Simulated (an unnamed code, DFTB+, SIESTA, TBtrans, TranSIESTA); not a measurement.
# Green-function transport: 1,3-propanediamine between two C chains (relaxed at zero bias, lead layers held)

Which level of theory is enough for the transmission of 1,3-propanediamine between two C chains (relaxed at zero bias, lead layers held)? The current runs along the third cell vector; the first and last atoms are layers of the leads.

Main program and level: SIESTA 5.4.2, the unnamed code, TranSIESTA 5.4.2, TBtrans 5.4.2 and DFTB+ 25.1 with libNEGF; PBE, numerical atomic orbitals (DZP), PseudoDojo norm-conserving files converted to PSML; other levels are named step by step, in the first sound run; inputs show where later runs differ.

## (1) The starting structure

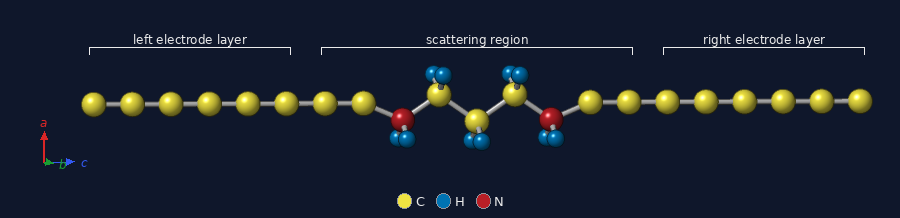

The cell as given, from the side, with the c axis across the page (carbon yellow, hydrogen blue, nitrogen red).

The cell holds 31 atoms: 19 C, 10 H and 2 N. Its edges and angles: a = 9.000 Å, b = 9.000 Å, c = 26.731 Å, α = 90.0°, β = 90.0°, γ = 90.0°. Regions: left electrode layer, 6 atoms (6 C); scattering region, 19 atoms (7 C, 10 H and 2 N); right electrode layer, 6 atoms (6 C). Vacuum lies along a and b. The structure's axis is c.

## (2) Relaxation with the leads held

The cell was put together by a script, and a conductance hangs on how the channel binds, so the channel relaxes first, in a cell of fixed length. The input lists the atoms that are held; the electrode layers are among them, since they must match the electrode run.

File RELAX.fdf:

```
SystemLabel RELAX
NumberOfAtoms 31
NumberOfSpecies 3
%block ChemicalSpeciesLabel
  1 6 C
  2 1 H
  3 7 N
%endblock ChemicalSpeciesLabel
LatticeConstant 1.0 Ang
%block LatticeVectors
  9.000000 0.000000 0.000000
  0.000000 9.000000 0.000000
  0.000000 0.000000 26.731309
%endblock LatticeVectors
AtomicCoordinatesFormat Ang
%block AtomicCoordinatesAndAtomicSpecies
  4.500000 4.500000 0.640000 1
  4.500000 4.500000 1.920000 1
  4.500000 4.500000 3.200000 1
  4.500000 4.500000 4.480000 1
  4.500000 4.500000 5.760000 1
  4.500000 4.500000 7.040000 1
  4.500000 4.500000 8.320000 1
  4.500000 4.500000 9.600000 1
  3.338167 3.685818 10.897853 2
  3.338163 5.314174 10.897856 2
  3.951739 4.499997 10.899042 3
  5.419315 3.617739 12.094459 2
  5.419311 5.382259 12.094461 2
  4.770160 4.499997 12.107239 1
  3.250099 3.616952 13.365654 2
  3.902201 4.499995 13.365654 1
  3.250096 5.383035 13.365654 2
  4.770160 4.499996 14.624069 1
  5.419313 5.382257 14.636847 2
  5.419314 3.617737 14.636850 2
  3.951739 4.499998 15.832267 3
  3.338164 5.314176 15.833453 2
  3.338165 3.685820 15.833456 2
  4.500000 4.500000 17.131309 1
  4.500000 4.500000 18.411309 1
  4.500000 4.500000 19.691309 1
  4.500000 4.500000 20.971309 1
  4.500000 4.500000 22.251309 1
  4.500000 4.500000 23.531309 1
  4.500000 4.500000 24.811309 1
  4.500000 4.500000 26.091309 1
%endblock AtomicCoordinatesAndAtomicSpecies
XC.Functional GGA
XC.Authors PBE
PAO.BasisSize DZP
PAO.EnergyShift 0.01 Ry
PAO.SplitNorm 0.15
Mesh.Cutoff 300 Ry
ElectronicTemperature 800 K
Spin non-polarized
MaxSCFIterations 100
SCF.MustConverge false
SCF.DM.Tolerance 0.0002
SCF.H.Tolerance 0.002 eV
SCF.Mixer.Method Pulay
SCF.Mixer.Weight 0.1
SCF.Mixer.History 10
WriteMullikenPop 1
%block kgrid.MonkhorstPack
  1 0 0 0.0
  0 1 0 0.0
  0 0 4 0.0
%endblock kgrid.MonkhorstPack
MD.TypeOfRun Broyden
MD.Steps 40
MD.MaxForceTol 0.05 eV/Ang
MD.MaxDispl 0.15 Ang
Geometry.Must.Converge false
WriteForces true
WriteMDXmol true
%block Geometry.Constraints
  atom [1 -- 6]
  atom [26 -- 31]
%endblock Geometry.Constraints
```

Command:

```sh
$ OMP_NUM_THREADS=1 mpirun -n 2 siesta RELAX.fdf > relax.out
```

The log of the run:

```text
[set-up: chosen lines alone; mixer, timer, moment and ruler lines and repeats of a warning are left out throughout]
                           *  WELCOME TO SIESTA  *
reinit: Reading from file RELAX.fdf
reinit: System Label: RELAX
%block PAO.Basis                 # Define Basis set
# WARNING: This information might be incomplete!
C                     2                    # Species label, number of l-shells
 n=2   0   2                         # n, l, Nzeta
   4.484      3.048
   1.000      1.000
 n=2   1   2 P   1                   # n, l, Nzeta, Polarization, NzetaPol
   5.436      3.692
   1.000      1.000
H                     1                    # Species label, number of l-shells
 n=1   0   2 P   1                   # n, l, Nzeta, Polarization, NzetaPol
   5.233      3.529
   1.000      1.000
N                     2                    # Species label, number of l-shells
 n=2   0   2                         # n, l, Nzeta
   3.944      2.617
   1.000      1.000
 n=2   1   2 P   1                   # n, l, Nzeta, Polarization, NzetaPol
   4.781      3.167
   1.000      1.000
%endblock PAO.Basis
siesta: System type = chain
initatomlists: Number of atoms, orbitals, and projectors:     31   323   218
redata: Spin configuration                          = none
redata: Mesh Cutoff                                 =   300.0000 Ry
redata: Max. number of SCF Iter                     =      100
Total number of electrons:    96.000000
siesta: k-grid: Number of k-points = 3
  [ 1 -- 6 ]
  [ 26 -- 31 ]
                        Begin Broyden opt. move =      0
Attempting to read DM from file... Failed...
InitMesh: MESH = 96 x 96 x 288 = 2654208
InitMesh: Mesh cutoff (required, used) =   300.000   314.456 Ry
[...]
iscf     Eharris(eV)        E_KS(eV)     FreeEng(eV)     dDmax    Ef(eV) dHmax(eV)
   scf:    1    -3766.057330    -3787.811215    -3787.977990  1.935217 -5.507252 15.146389
   scf:    2    -3806.472751    -3800.952516    -3801.100900  0.181065 -4.936708  7.558089
   scf:    3    -3805.737611    -3803.598841    -3803.740543  0.107515 -4.371297  5.094396
   scf:    4    -3807.117444    -3805.972745    -3806.094552  0.214109 -3.299635  2.399277
   scf:    5    -3806.130980    -3806.236935    -3806.369120  0.038590 -3.141904  1.361917
   scf:    6    -3805.135980    -3806.032558    -3806.140494  0.113407 -2.822995  2.182910
   scf:    7    -3806.538043    -3806.346552    -3806.468447  0.050603 -2.875526  0.911756
   scf:    8    -3806.417788    -3806.390689    -3806.517478  0.015445 -2.900772  0.445656
   scf:    9    -3806.395601    -3806.397709    -3806.528956  0.012269 -2.921808  0.054569
   scf:   10    -3806.399345    -3806.398643    -3806.529488  0.001891 -2.919970  0.020375
   scf:   11    -3806.398591    -3806.398628    -3806.529539  0.000354 -2.921228  0.009431
   scf:   12    -3806.398980    -3806.398809    -3806.529576  0.000732 -2.921993  0.009000
[... 121 or more further cycles, with the geometry moves between them ...]
   scf:    6    -3808.769286    -3808.769287    -3808.774556  0.000052 -3.490307  0.000921
SCF Convergence by DM+H criterion
max |DM_out - DM_in|         :     0.0000522676
max |H_out - H_in|      (eV) :     0.0009211106
SCF cycle converged after 6 iterations
[...]
siesta: E_KS(eV) =            -3808.7693
[...]
Max    0.060207    constrained
[...]
Begin Broyden opt. move =     17
[...]
InitMesh: MESH = 96 x 96 x 288 = 2654208
InitMesh: Mesh cutoff (required, used) =   300.000   314.456 Ry
[...]
iscf     Eharris(eV)        E_KS(eV)     FreeEng(eV)     dDmax    Ef(eV) dHmax(eV)
   scf:    1    -3808.790900    -3808.772723    -3808.777896  0.004015 -3.492446  0.079849
   scf:    2    -3808.669144    -3808.739603    -3808.745149  0.014959 -3.491383  0.630403
   scf:    3    -3808.776796    -3808.773220    -3808.778432  0.013276 -3.492210  0.009241
   scf:    4    -3808.773242    -3808.773235    -3808.778453  0.000202 -3.491970  0.005710
   scf:    5    -3808.773240    -3808.773239    -3808.778460  0.000095 -3.491729  0.001834
SCF Convergence by DM+H criterion
max |DM_out - DM_in|         :     0.0000952790
max |H_out - H_in|      (eV) :     0.0018338430
SCF cycle converged after 5 iterations
[...]
siesta: E_KS(eV) =            -3808.7732
[...]
Max    0.050501    constrained
[...]
Begin Broyden opt. move =     18
[...]
InitMesh: MESH = 96 x 96 x 288 = 2654208
InitMesh: Mesh cutoff (required, used) =   300.000   314.456 Ry
[...]
iscf     Eharris(eV)        E_KS(eV)     FreeEng(eV)     dDmax    Ef(eV) dHmax(eV)
   scf:    1    -3808.803576    -3808.776012    -3808.781085  0.004634 -3.495042  0.138381
   scf:    2    -3808.445064    -3808.670094    -3808.675829  0.024859 -3.493533  1.125722
   scf:    3    -3808.788505    -3808.777446    -3808.782585  0.022178 -3.494702  0.012627
   scf:    4    -3808.777472    -3808.777465    -3808.782612  0.000213 -3.494330  0.007332
   scf:    5    -3808.777471    -3808.777469    -3808.782619  0.000094 -3.494008  0.002243
   scf:    6    -3808.777467    -3808.777468    -3808.782620  0.000060 -3.493841  0.001239
SCF Convergence by DM+H criterion
max |DM_out - DM_in|         :     0.0000599389
max |H_out - H_in|      (eV) :     0.0012392022
SCF cycle converged after 6 iterations
[...]
siesta: E_KS(eV) =            -3808.7775
[...]
Max    0.049092    constrained
[...]
outcoor: Relaxed atomic coordinates (Ang):
[...]
siesta: Final energy (eV):
siesta:  Band Struct. =   -1237.774853
siesta:       Kinetic =    2602.484171
siesta:       Hartree =    5501.789878
siesta:         Edftu =       0.000000
siesta:       Eso     =       0.000000
siesta:    Ext. field =       0.000000
siesta:         Exch. =   -1236.912045
siesta:         Corr. =    -110.574516
siesta:     Bulk bias =       0.000000
siesta:   Exch.-corr. =   -1347.486561
siesta:  Ion-electron =  -13354.541999
siesta:       Ion-ion =    2788.977043
siesta:       Ekinion =       0.000000
siesta: D3 dispersion =       0.000000
siesta:         Total =   -3808.777468
siesta:         Fermi =      -3.493841
siesta: Atomic forces (eV/Ang):
siesta:      1   -0.001592   -0.000000    0.212196
siesta:      2    0.003337    0.000000   -0.243528
siesta:      3    0.004270    0.000000    0.296670
siesta:      4   -0.011893    0.000000   -0.454721
siesta:      5   -0.136910   -0.000001    0.632022
siesta:      6    0.097730   -0.000000    2.148444
siesta:      7    0.023980    0.000000   -0.004388
siesta:      8    0.040066    0.000000    0.002045
siesta:      9    0.029375    0.003774   -0.014841
siesta:     10    0.029379   -0.003777   -0.014837
siesta:     11    0.023060   -0.000005    0.002598
siesta:     12   -0.014029   -0.008133    0.038740
siesta:     13   -0.014048    0.008101    0.038744
siesta:     14   -0.016176    0.000042    0.015438
siesta:     15   -0.049075    0.024575   -0.000039
siesta:     16   -0.016037   -0.000033    0.000098
siesta:     17   -0.049092   -0.024548   -0.000041
siesta:     18   -0.015755   -0.000016   -0.015687
siesta:     19   -0.014110    0.008018   -0.038778
siesta:     20   -0.014113   -0.008009   -0.038782
siesta:     21    0.021916    0.000087   -0.002048
siesta:     22    0.029697   -0.004157    0.014773
siesta:     23    0.029648    0.004079    0.014777
siesta:     24    0.037409   -0.000003    0.006847
siesta:     25    0.026925   -0.000001   -0.009827
siesta:     26    0.097775    0.000001   -2.144277
siesta:     27   -0.136888   -0.000001   -0.630005
siesta:     28   -0.011889   -0.000000    0.453701
siesta:     29    0.004269    0.000000   -0.296110
siesta:     30    0.003337    0.000000    0.243131
siesta:     31   -0.001592   -0.000000   -0.212206
siesta: ----------------------------------------
siesta:    Tot   -0.001029   -0.000004    0.000111
[...]
WARNING: BASIS_ENTHALPY and BASIS_HARRIS_ENTHALPY files are deprecated. They will be removed in future releases.
[...]
Mulliken Atomic Populations:
Atom #   charge [q] valence [e]  Species
     1    -0.010865    4.010865  C
     2    -0.013348    4.013348  C
     3    -0.015719    4.015719  C
     4    -0.029680    4.029680  C
     5    -0.036651    4.036651  C
     6    -0.015499    4.015499  C
     7    -0.062633    4.062633  C
     8    -0.367213    4.367213  C
     9    -0.082159    1.082159  H
    10    -0.082159    1.082159  H
    11     0.636016    4.363984  N
    12    -0.147320    1.147320  H
    13    -0.147320    1.147320  H
    14     0.369018    3.630982  C
    15    -0.178531    1.178531  H
    16     0.368157    3.631843  C
    17    -0.178531    1.178531  H
    18     0.369009    3.630991  C
    19    -0.147321    1.147321  H
    20    -0.147321    1.147321  H
    21     0.636006    4.363994  N
    22    -0.082153    1.082153  H
    23    -0.082154    1.082154  H
    24    -0.367265    4.367265  C
    25    -0.062624    4.062624  C
    26    -0.015494    4.015494  C
    27    -0.036652    4.036652  C
    28    -0.029670    4.029670  C
    29    -0.015716    4.015716  C
    30    -0.013343    4.013343  C
    31    -0.010867    4.010867  C
--------------------
 Total    -0.000000
[...]
Job completed
Job completed
```

Elapsed: 3.7 min, on 2 MPI ranks of Intel Xeon 6975P-C (Granite Rapids), shared host; peak memory 0.81 GiB.

Step by step:

| step | energy less that of the first step (eV) |
| --- | --- |
| 1 | 0.0000 |
| 2 | -0.7853 |
| 3 | -1.0331 |
| 4 | -1.4144 |
| 5 | -1.9109 |
| 6 | -2.0638 |
| 7 | -2.1307 |
| 8 | -2.1835 |
| 9 | -2.2045 |
| 10 | -2.2420 |
| 11 | -2.2735 |
| 12 | -2.3322 |
| 13 | -2.3535 |
| 14 | -2.3578 |
| 15 | -2.3632 |
| 16 | -2.3662 |
| 17 | -2.3705 |
| 18 | -2.3744 |

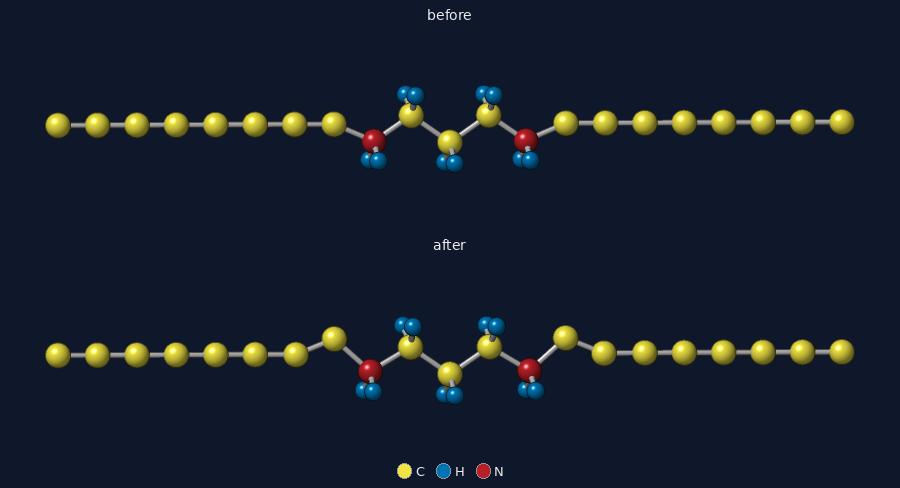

The structure before and after the relaxation, drawn at the same scale.

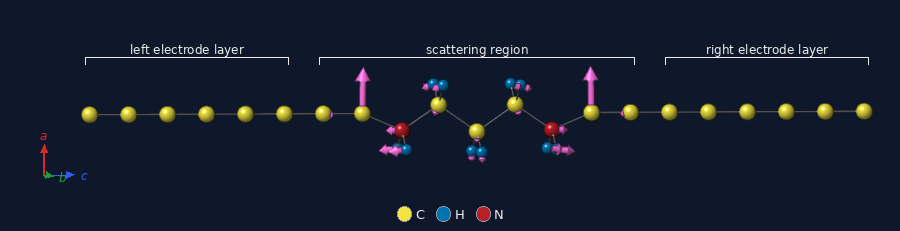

Displacements in the relaxation, exaggerated; the longest in the cell stands for 0.49 Å.

The atoms that moved most (Å):

| atom | dx | dy | dz | length |
| --- | --- | --- | --- | --- |
| C24 | 0.486 | 0.000 | -0.010 | 0.486 |
| C8 | 0.486 | 0.000 | 0.010 | 0.486 |
| H22 | -0.019 | 0.019 | 0.167 | 0.169 |
| H23 | -0.019 | -0.019 | 0.167 | 0.169 |
| H10 | -0.019 | 0.019 | -0.167 | 0.169 |
| H9 | -0.019 | -0.019 | -0.167 | 0.169 |
| N11 | -0.002 | 0.000 | -0.117 | 0.117 |
| N21 | -0.002 | 0.000 | 0.117 | 0.117 |

This step gave:

| Item | Value |
| --- | --- |
| free energy | -3808.7826 eV |
| Fermi energy | -3.494 eV |
| orbitals | 323 |
| largest force component on a free atom | 0.04909 eV/Å |
| geometry steps | 19 |

The path lists 18 of the run's 19 geometries; the energy of the last one is missing from the table. From the first geometry to the last the energy changes by -2.38 eV.

(Continued in part 2 of 6.)

[Logs are printed without paths, hosts, clocks, repeated set-up lines and the standing remarks that a program may print on its own settings, such as how far it seeks lower states.]

[Hosts, paths, dates, database ids (printed as entryN), source tags and the programs' standing remarks are cut or masked in the printed files.]

[The hand estimate by Mott's formula is printed only where it lies within 25 % of the full integral.]
